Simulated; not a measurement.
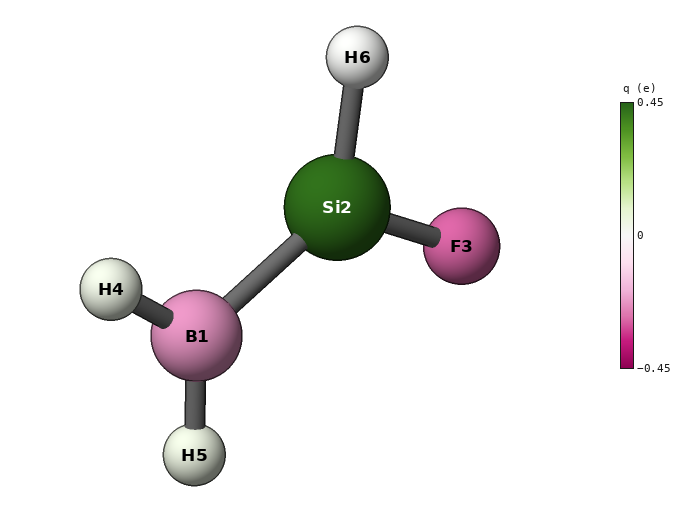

Atoms are coloured by their Mulliken charges. The species is neutral and a spin doublet. Computed geometry: PBE0-D4/def2-TZVP optimisation. No frequency run is at hand to confirm it as a minimum. Properties computed with UKS PBE0-D4/def2-TZVP.

Q: Which atom carries the highest charge (most positive or least negative)?

A: Si2 (0.43 e).

Q: And the lowest?

A: F3 (−0.29 e).

List the Mulliken charges.

```tsv
atom	value (e)
B1	−0.23
Si2	0.43
F3	−0.29
H4	0.04
H5	0.04
H6	0.01
```

Mulliken values depend strongly on the basis set and can even reverse the polarity of a bond.

The PBE0-D4/def2-TZVP relaxation behind this (6 atoms in its input) took 18 s of wall time on 2 threads of Arm Neoverse V1. The host was shared, so the time is rough. The program was a development build.
